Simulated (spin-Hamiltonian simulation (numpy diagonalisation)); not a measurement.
# A nitrogen-centred radical: what one parameter does to the EPR spectrum

Both are simulated powder spectra of a nitrogen-centred radical at 9.8 GHz, from spin Hamiltonians that differ in one respect. g along z went from 2.0022 to 1.9922.

For spectrum 1: spin S = 1/2; g⊥ = 2.0052 and g∥ = 2.0022; A(¹⁴N) = 20.4, 22.9 and 90.3 MHz along x, y and z.

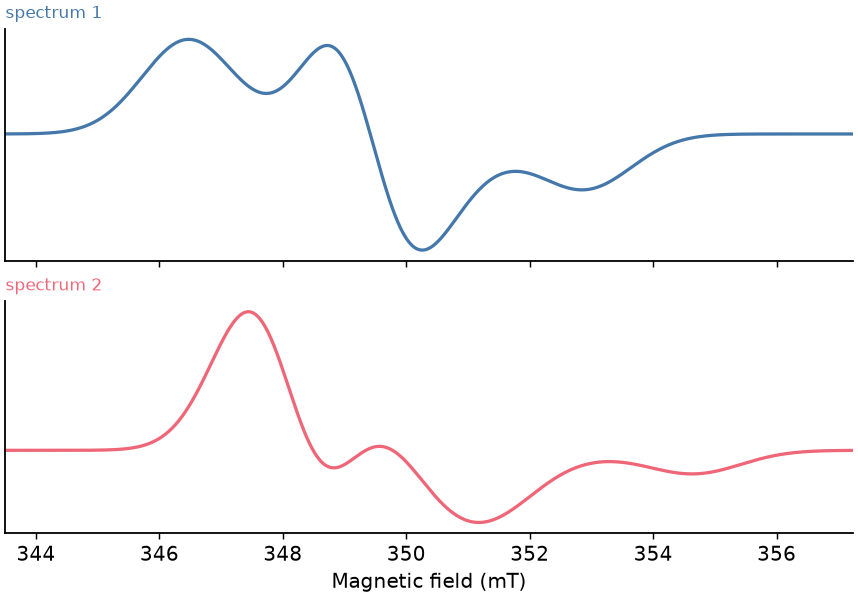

For crystallites with that axis along the field, this moves the resonance from 349.7 to 351.5 mT (hyperfine splitting left out). Signals of the other axes stay where they were.
